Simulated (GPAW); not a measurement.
# CO/W(110): work function by functional and basis, part 2 of 3

How far do functional and basis move the work function of CO/W(110)?

GPAW 26.7.0; GPAW, PAW setups; slab in vacuum, relaxation (the session's first sound run).

So far, upper work function (eV): step 2 (relaxing the atoms) 6.88; step 3 (plane waves, PBE) 6.88.

## 4. Self-consistent run: xc = "vdW-DF2"

The same geometry under vdW-DF2, to see how far the functional moves the levels against the vacuum (the van der Waals functionals take revPBE setups).

Input file run.py:

```python
import json
import numpy as np
from ase import Atoms
from gpaw import GPAW, PW

slab = Atoms(
    ['W', 'W', 'W', 'W', 'C', 'O'],
    positions=[
        [0.00000, 0.00000, 8.00000],
        [2.23446, -0.00000, 10.23446],
        [0.00049, -0.00000, 12.50608],
        [2.23364, -0.00000, 14.78398],
        [2.97670, 0.00000, 16.68159],
        [3.14277, -0.00000, 17.83236]],
    cell=[[2.23446, -1.58, 0.0], [2.23446, 1.58, 0.0], [0.0, 0.0, 25.69524]],
    pbc=[True, True, False])

slab.calc = GPAW(mode=PW(500), xc='vdW-DF2', kpts={'size': (12, 12, 1), 'gamma': True},
                 occupations={'name': 'fermi-dirac', 'width': 0.1}, nbands='160%',
                 convergence={'density': 1e-05}, maxiter=200,
                 poissonsolver={'dipolelayer': 'xy'},
                 symmetry={'tolerance': 1e-3}, txt='slab.txt')
result = {}
energy = slab.get_potential_energy()
fermi = slab.calc.get_fermi_level()
v = slab.calc.get_electrostatic_potential().mean((0, 1)) - fermi
n = slab.calc.get_pseudo_density().mean((0, 1))
L = slab.cell[2, 2]
z = np.arange(len(v)) * L / len(v)
low, high = slab.positions[:, 2].min(), slab.positions[:, 2].max()
below, above = np.interp([low - 5.8, high + 5.8], z, v)
slopes = [np.interp(x, z, np.gradient(v, z)) for x in (low - 5.8, high + 5.8)]
eps = np.array([[slab.calc.get_eigenvalues(k, s) for k in range(len(slab.calc.get_ibz_k_points()))]
                for s in range(slab.calc.get_number_of_spins())]) - fermi
top, bottom = eps[eps < 0].max(), eps[eps > 0].min()
dipole = slab.get_dipole_moment()[2]
print(f'energy {energy:.4f} eV, Fermi level {fermi:.4f} eV, dipole {dipole:.5f} e A')
print(f'potential 5.8 A off the faces, from the Fermi level: lower {below:.4f} eV, upper {above:.4f} eV')
print(f'slope of the potential there: lower {slopes[0]:.5f}, upper {slopes[1]:.5f} eV/A')
print(f'nearest levels on the mesh: {top:.4f} and {bottom:.4f} eV')
print('magnetic moment', round(slab.get_magnetic_moment(), 3))
result.update(energy=energy, fermi=fermi, dipole=dipole, below=below, above=above, slopes=slopes, edges=[top, bottom],
              z=z.tolist(), v=v.tolist(), n=n.tolist(), positions=slab.positions.tolist(),
              forces=slab.get_forces(apply_constraint=False).tolist(), moments=slab.get_magnetic_moments().tolist())
json.dump(result, open('result.json', 'w'))
```

The run is started by

```console
$ OMP_NUM_THREADS=1 OPENBLAS_NUM_THREADS=1 python run.py
```

What it wrote:

```text
energy -671.9594 eV, Fermi level 2.2174 eV, dipole -0.08806 e A
potential 5.8 A off the faces, from the Fermi level: lower 5.1358 eV, upper 7.3929 eV
slope of the potential there: lower -0.00094, upper 0.00013 eV/A
nearest levels on the mesh: -0.0306 and 0.0320 eV
magnetic moment 0.0
```

Run time: 14 min. Hardware: 1 thread of Arm Neoverse V1, shared host; peak memory 0.56 GiB.

This step gave:

```yaml
dipole_along_the_normal: -0.08806 e·Å
levels_nearest_the_fermi_level_on_the_mesh: -0.03057, 0.03197 eV from the Fermi level
upper_work_function: 7.393 eV
lower_work_function: 5.136 eV
```

The electrostatic potential energy of an electron (without an applied field's), less the Fermi level, planar mean oscillates, so the rows of the table below give means over windows of 2.24 Å about each position, cut where the curve ends. Its maxima inside the range that stand out by 2 % of the span (Å: eV): 9.1: -3.08, 11.3: -2.88, 13.6: -2.66, 16.0: -0.945, 17.3: -1.19, 25.1: 7.39. Its minima: 8.0: -29.5, 10.3: -29.9, 12.5: -29.7, 14.8: -29.7, 16.7: -12.1, 17.8: -9.19.

The electrostatic potential energy of an electron (without an applied field's), less the Fermi level, planar mean by z; means over each step:

```tsv
z (Å)	electrostatic potential energy of an electron (without an applied field's), less the Fermi level, planar mean (eV)
1.12	5.23
3.36	5.13
5.60	4.39
7.84	-14.1
10.08	-14.9
12.32	-14.8
14.56	-14.6
16.80	-5.21
19.04	5.25
21.28	7.39
23.52	7.39
```

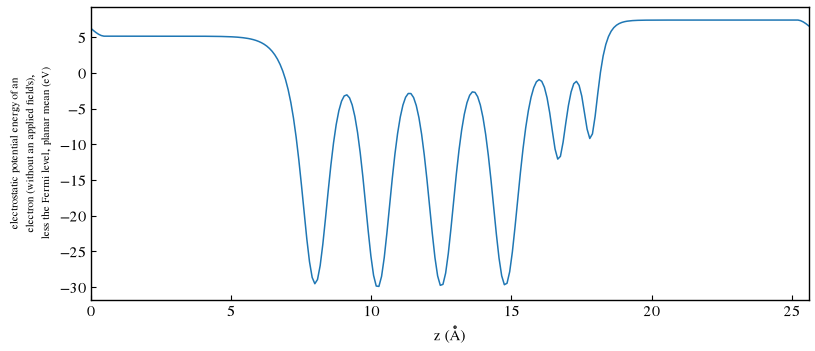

Electrostatic potential energy of an electron (without an applied field's), less the Fermi level, planar mean against z.

The pseudo valence density, planar mean oscillates, so the rows of the table below give means over windows of 2.28 Å about each position, cut where the curve ends. Its maxima inside the range that stand out by 2 % of the span (Å: e/Å³): 8.0: 1.86, 10.3: 1.84, 12.6: 1.83, 14.8: 1.83, 16.4: 0.448, 17.9: 0.948. Its minima: 9.1: 0.352, 11.4: 0.334, 13.7: 0.333, 15.8: 0.316, 16.7: 0.409.

Pseudo valence density, planar mean against z; means over each step:

```tsv
z (Å)	pseudo valence density, planar mean (e/Å³)
3.42	1.7e-4
5.70	0.0260
7.98	0.844
10.26	0.873
12.54	0.870
14.82	0.860
17.10	0.566
19.38	0.0600
21.66	8.6e-6
```

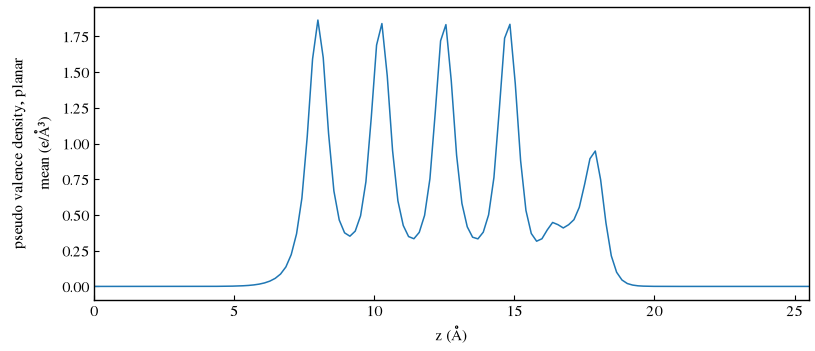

Pseudo valence density, planar mean, plotted against z.

Force by atom:

```tsv
atom	x (eV/Å)	y (eV/Å)	z (eV/Å)	size
W1	-0.001	0.000	-0.479	0.479
W2	0.023	0.000	-0.235	0.236
W3	0.001	0.000	0.020	0.020
W4	-0.065	0.000	0.128	0.144
C5	0.052	0.000	0.473	0.476
O6	-0.011	0.000	-0.633	0.633
```

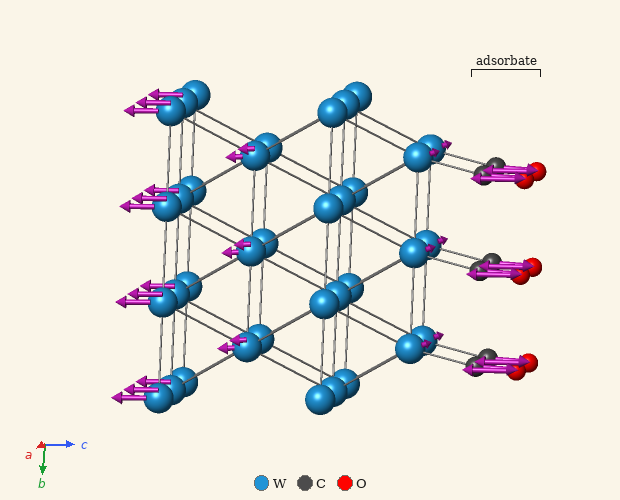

Force as arrows, the longest 0.633 eV/Å. 2×3×1 cells are drawn. Some periodic images of atoms are drawn too.

The upper face's work function is 7.393 eV, against 6.883 eV in the first plane-wave PBE run at this geometry.

## 5. Self-consistent run: xc = "revPBE"

The same geometry under revPBE, to see how far the functional moves the levels against the vacuum.

run.py, as its differences from that of step 4:

```diff
@@ -17,3 +17,3 @@
 
-slab.calc = GPAW(mode=PW(500), xc='vdW-DF2', kpts={'size': (12, 12, 1), 'gamma': True},
+slab.calc = GPAW(mode=PW(500), xc='revPBE', kpts={'size': (12, 12, 1), 'gamma': True},
                  occupations={'name': 'fermi-dirac', 'width': 0.1}, nbands='160%',
```

What it wrote:

```text
energy -57.3680 eV, Fermi level 2.4372 eV, dipole -0.07694 e A
potential 5.8 A off the faces, from the Fermi level: lower 4.7728 eV, upper 6.7452 eV
slope of the potential there: lower -0.00048, upper 0.00009 eV/A
nearest levels on the mesh: -0.0052 and 0.0417 eV
magnetic moment 0.0
```

Elapsed: 5.3 min, on 1 thread; peak memory 0.41 GiB.

Numbers from this step:

```yaml
dipole_along_the_normal: -0.07694 e·Å
levels_nearest_the_fermi_level_on_the_mesh: -0.005246, 0.04168 eV from the Fermi level
upper_work_function: 6.745 eV
lower_work_function: 4.773 eV
```

The upper face's work function is 6.745 eV, against 6.883 eV in the first plane-wave PBE run at this geometry.

## 6. Self-consistent run: xc = "LDA"

The same geometry under LDA, to see how far the functional moves the levels against the vacuum.

run.py, as its differences from that of step 5:

```diff
@@ -17,3 +17,3 @@
 
-slab.calc = GPAW(mode=PW(500), xc='revPBE', kpts={'size': (12, 12, 1), 'gamma': True},
+slab.calc = GPAW(mode=PW(500), xc='LDA', kpts={'size': (12, 12, 1), 'gamma': True},
                  occupations={'name': 'fermi-dirac', 'width': 0.1}, nbands='160%',
```

What it wrote:

```text
energy -65.7193 eV, Fermi level 2.0166 eV, dipole -0.08113 e A
potential 5.8 A off the faces, from the Fermi level: lower 5.1470 eV, upper 7.2268 eV
slope of the potential there: lower -0.00044, upper 0.00009 eV/A
nearest levels on the mesh: -0.0216 and 0.0227 eV
magnetic moment 0.0
```

The job ended after 5.3 min (1 thread; peak memory 0.41 GiB).

Numbers from this step:

| Property | Result |
| --- | --- |
| dipole along the normal | -0.08113 e·Å |
| levels nearest the Fermi level on the mesh | -0.02159, 0.02267 eV from the Fermi level |
| upper work function | 7.227 eV |
| lower work function | 5.147 eV |

The electrostatic potential energy of an electron (without an applied field's), less the Fermi level, planar mean oscillates, so the rows of the table below give means over windows of 2.24 Å about each position, cut where the curve ends. Its maxima inside the range that stand out by 2 % of the span (Å: eV): 9.1: -2.40, 11.3: -2.21, 13.6: -1.98, 16.0: -0.410, 17.3: -1.03, 25.1: 7.23. Its minima: 8.0: -29.0, 10.3: -29.3, 12.5: -29.2, 14.8: -29.1, 16.7: -11.8, 17.8: -9.25.

Table of electrostatic potential energy of an electron (without an applied field's), less the Fermi level, planar mean by z; means over each step:

```tsv
z (Å)	electrostatic potential energy of an electron (without an applied field's), less the Fermi level, planar mean (eV)
1.12	5.23
3.36	5.14
5.60	4.53
7.84	-13.5
10.08	-14.3
12.32	-14.1
14.56	-14.0
16.80	-4.95
19.04	5.11
21.28	7.23
23.52	7.23
```

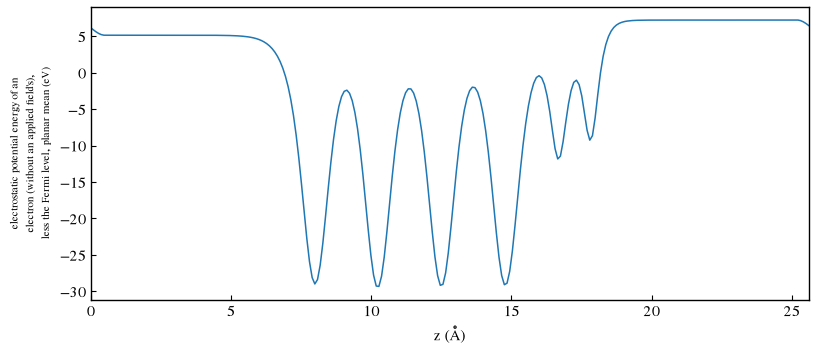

Electrostatic potential energy of an electron (without an applied field's), less the Fermi level, planar mean against z.

The upper face's work function is 7.227 eV, against 6.883 eV in the first plane-wave PBE run at this geometry.

## 7. Self-consistent run: xc = "RPBE"

The same geometry under RPBE, to see how far the functional moves the levels against the vacuum.

run.py, as its differences from that of step 6:

```diff
@@ -17,3 +17,3 @@
 
-slab.calc = GPAW(mode=PW(500), xc='LDA', kpts={'size': (12, 12, 1), 'gamma': True},
+slab.calc = GPAW(mode=PW(500), xc='RPBE', kpts={'size': (12, 12, 1), 'gamma': True},
                  occupations={'name': 'fermi-dirac', 'width': 0.1}, nbands='160%',
```

What it wrote:

```text
energy -56.8956 eV, Fermi level 2.4550 eV, dipole -0.07744 e A
potential 5.8 A off the faces, from the Fermi level: lower 4.7562 eV, upper 6.7413 eV
slope of the potential there: lower -0.00049, upper 0.00009 eV/A
nearest levels on the mesh: -0.0038 and 0.0421 eV
magnetic moment 0.0
```

It took 5.1 min on 1 thread; peak memory 0.41 GiB.

This step gave:

```yaml
dipole_along_the_normal: -0.07744 e·Å
levels_nearest_the_fermi_level_on_the_mesh: -0.003816, 0.04213 eV from the Fermi level
upper_work_function: 6.741 eV
lower_work_function: 4.756 eV
```

The upper face's work function is 6.741 eV, against 6.883 eV in the first plane-wave PBE run at this geometry.

## 8. OptPBE vdW: xc = "optPBE-vdW"

The same geometry under optPBE-vdW, to see how far the functional moves the levels against the vacuum (the van der Waals functionals take revPBE setups).

run.py, as its differences from that of step 7:

```diff
@@ -17,3 +17,3 @@
 
-slab.calc = GPAW(mode=PW(500), xc='RPBE', kpts={'size': (12, 12, 1), 'gamma': True},
+slab.calc = GPAW(mode=PW(500), xc='optPBE-vdW', kpts={'size': (12, 12, 1), 'gamma': True},
                  occupations={'name': 'fermi-dirac', 'width': 0.1}, nbands='160%',
```

What it wrote:

```text
energy -130.1972 eV, Fermi level 2.2197 eV, dipole -0.08162 e A
potential 5.8 A off the faces, from the Fermi level: lower 5.0456 eV, upper 7.1381 eV
slope of the potential there: lower -0.00055, upper 0.00009 eV/A
nearest levels on the mesh: -0.0231 and 0.0356 eV
magnetic moment 0.0
```

It took 5.7 min on 1 thread; peak memory 0.56 GiB.

This step gave:

```
dipole along the normal                    : -0.08162 e·Å
levels nearest the Fermi level on the mesh : -0.02314, 0.03563 eV from the Fermi level
upper work function                        : 7.138 eV
lower work function                        : 5.046 eV
```

The electrostatic potential energy of an electron (without an applied field's), less the Fermi level, planar mean oscillates, so the rows of the table below give means over windows of 2.24 Å about each position, cut where the curve ends. Its maxima inside the range that stand out by 2 % of the span (Å: eV): 9.1: -2.82, 11.3: -2.62, 13.6: -2.40, 16.0: -0.745, 17.3: -1.23, 25.1: 7.14. Its minima: 8.0: -29.3, 10.3: -29.6, 12.5: -29.5, 14.8: -29.4, 16.7: -12.1, 17.8: -9.36.

The electrostatic potential energy of an electron (without an applied field's), less the Fermi level, planar mean by z; means over each step:

```tsv
z (Å)	electrostatic potential energy of an electron (without an applied field's), less the Fermi level, planar mean (eV)
1.12	5.13
3.36	5.04
5.60	4.36
7.84	-13.9
10.08	-14.7
12.32	-14.5
14.56	-14.4
16.80	-5.19
19.04	5.02
21.28	7.14
23.52	7.14
```

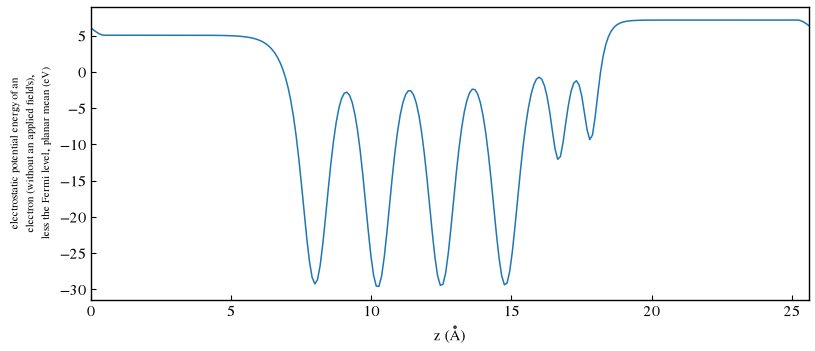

Electrostatic potential energy of an electron (without an applied field's), less the Fermi level, planar mean, plotted against z.

The upper face's work function is 7.138 eV, against 6.883 eV in the first plane-wave PBE run at this geometry.

## 9. Real-space grid: mode = "fd"

A real-space grid is a second complete basis, so it checks the plane-wave result.

run.py, as its differences from that of step 8:

```diff
@@ -3,3 +3,3 @@
 from ase import Atoms
-from gpaw import GPAW, PW
+from gpaw import GPAW
 
@@ -17,3 +17,3 @@
 
-slab.calc = GPAW(mode=PW(500), xc='optPBE-vdW', kpts={'size': (12, 12, 1), 'gamma': True},
+slab.calc = GPAW(mode='fd', h=0.18, xc='PBE', kpts={'size': (12, 12, 1), 'gamma': True},
                  occupations={'name': 'fermi-dirac', 'width': 0.1}, nbands='160%',
```

What it wrote:

```text
energy -60.2459 eV, Fermi level -5.8913 eV, dipole -0.07867 e A
potential 5.8 A off the faces, from the Fermi level: lower 4.8832 eV, upper 6.8993 eV
slope of the potential there: lower -0.00012, upper 0.00000 eV/A
nearest levels on the mesh: -0.0090 and 0.0410 eV
magnetic moment 0.0
```

The job ended after 22 min (1 thread; peak memory 1.9 GiB).

This step gave:

```yaml
dipole_along_the_normal: -0.07867 e·Å
levels_nearest_the_fermi_level_on_the_mesh: -0.009028, 0.04096 eV from the Fermi level
upper_work_function: 6.899 eV
lower_work_function: 4.883 eV
```

The electrostatic potential energy of an electron (without an applied field's), less the Fermi level, planar mean oscillates, so the rows of the table below give means over windows of 2.28 Å about each position, cut where the curve ends. Its maxima inside the range that stand out by 2 % of the span (Å: eV): 9.1: -2.74, 11.3: -2.53, 13.7: -2.29, 16.0: -0.718, 17.3: -1.28. Its minima: 8.0: -29.3, 10.3: -29.8, 12.5: -29.6, 14.8: -29.5, 16.7: -12.2, 17.8: -9.42.

Electrostatic potential energy of an electron (without an applied field's), less the Fermi level, planar mean against z; means over each step:

```tsv
z (Å)	electrostatic potential energy of an electron (without an applied field's), less the Fermi level, planar mean (eV)
1.14	4.90
3.42	4.88
5.70	4.07
7.98	-13.9
10.26	-14.4
12.54	-14.3
14.82	-14.0
17.10	-5.39
19.38	6.29
21.66	6.90
23.94	6.90
```

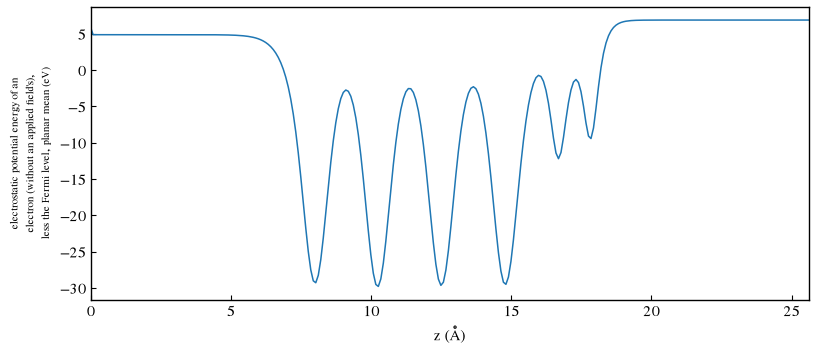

Electrostatic potential energy of an electron (without an applied field's), less the Fermi level, planar mean, plotted against z.

The upper face's work function is 6.899 eV, against 6.883 eV in the first plane-wave PBE run at this geometry.

[end of part 2 of 3]

[Logs are printed without paths, hosts, clocks, repeated set-up lines and the standing remarks that a program may print on its own settings, such as how far it seeks lower states.]

[Hosts, paths, dates, database ids (printed as entryN), source tags and the programs' standing remarks are cut or masked in the printed files.]
